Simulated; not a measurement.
# Where the states of glassy 58SiO₂-12Al₂O₃-15Na₂O-15K₂O (mol %) lie

Glassy 58SiO₂-12Al₂O₃-15Na₂O-15K₂O (mol %). The cell has 84 atoms. It was melted and quenched with a classical force field, then relaxed with the functional used here. Computed with PBE (a plane-wave cutoff of 420 eV and the Γ point alone). The curves show what each element contributes.

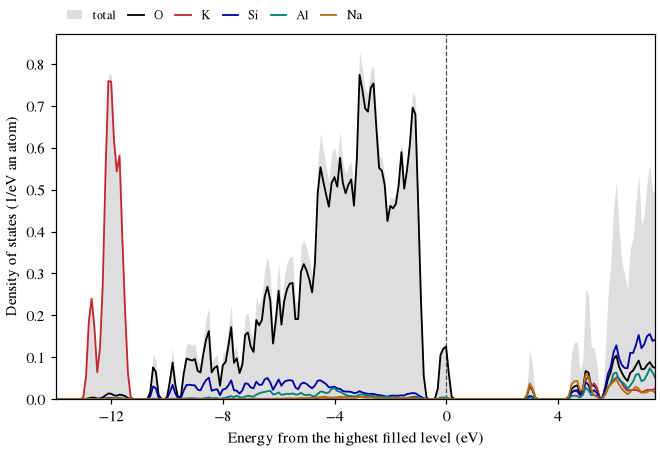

Filled and empty levels are 3.0 eV apart. Only the Γ point was run; other k-points may narrow this a little. The uppermost 1.5 eV of filled states are almost all O p. The coloured curves come from projections on atomic orbitals, which miss part of the empty states. From −13.0 to −11.3 eV lie the K p states, 6 electrons an atom. The lone peak at 3.0 eV is a single level: the Γ point catches only the bottom of that band, and more k-points would fill the empty stretch above it. PBE as a rule gives too small a gap. Another cell of the same composition would give somewhat different levels, above all at the edges of the gap, where single levels can stand apart from the rest.

Run time: 24 s on 4 threads of AMD EPYC 7R43 (Zen 3), shared host (SCF and DOS, PBE, K8Na8Al6Si15O47, 84 atoms, k-mesh 1×1×1, cutoff 420 eV).
